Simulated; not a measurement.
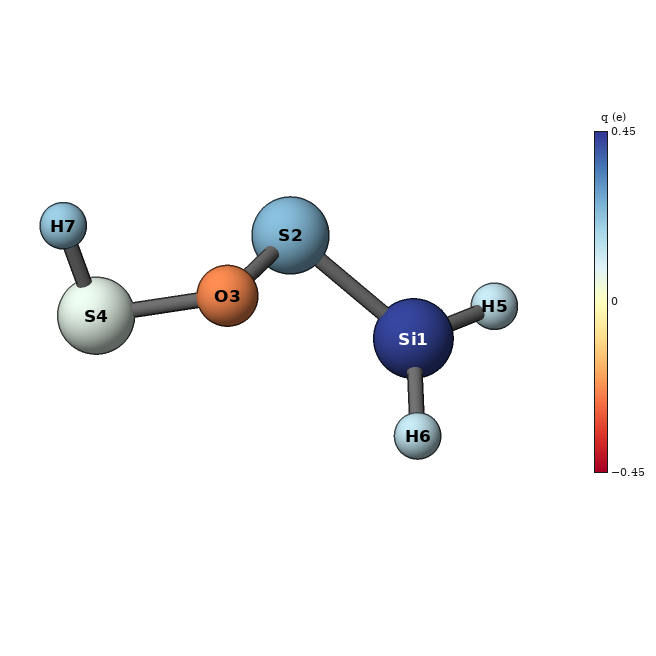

Atoms are coloured by their Mulliken charges. State: charge +1, singlet. The geometry was computed by an optimisation with PBE0-D4/def2-TZVP. No frequency run is at hand to confirm it as a minimum. Properties computed with RKS PBE0-D4/def2-TZVP.

Which atom carries the highest charge (most positive or least negative)?

Answer. Si1 (0.43 e).

And the lowest?

Answer. O3 (−0.23 e).

List the Mulliken charges.

```
atom  value (e)
 Si1       0.43
  S2       0.24
  O3      −0.23
  S4       0.07
  H5       0.14
  H6       0.14
  H7       0.21
```

Mulliken values depend strongly on the basis set and can even reverse the polarity of a bond.

Run time: the PBE0-D4/def2-TZVP run behind this (7 atoms in its input) needed 56 s (wall time) on 2 threads of Arm Neoverse V2. The host was shared with other jobs. The program was a development build.
